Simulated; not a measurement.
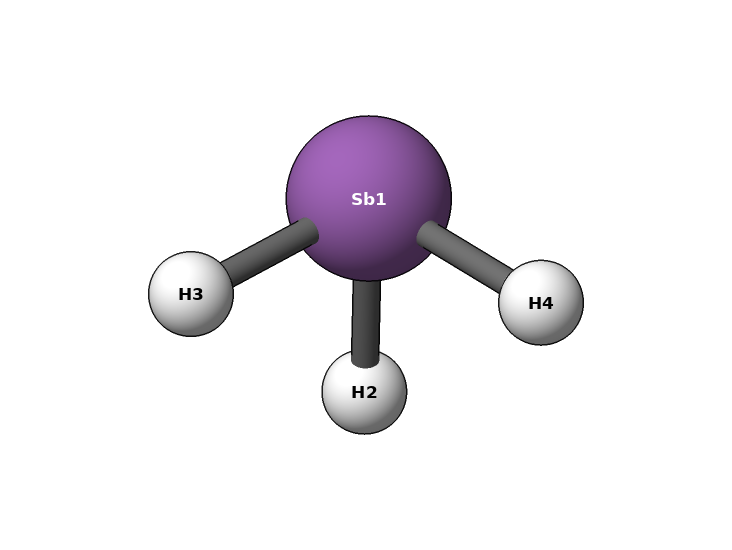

The questions are on Mulliken charges. Computed geometry: PBE0-D4/def2-TZVP optimisation. No frequency run is at hand to confirm it as a minimum. Level of theory: RKS PBE0-D4/def2-TZVP, core potentials on Sb.

List the Mulliken charges.

```csv
atom,value (e)
Sb1,0.01
H2,0.00
H3,0.00
H4,0.00
```

Mulliken values depend strongly on the basis set and can even reverse the polarity of a bond.

Time and hardware: the PBE0-D4/def2-TZVP relaxation behind this (4 atoms in its input) needed 3 s on 2 threads of Arm Neoverse V1. The host was shared, and the program was a development build.
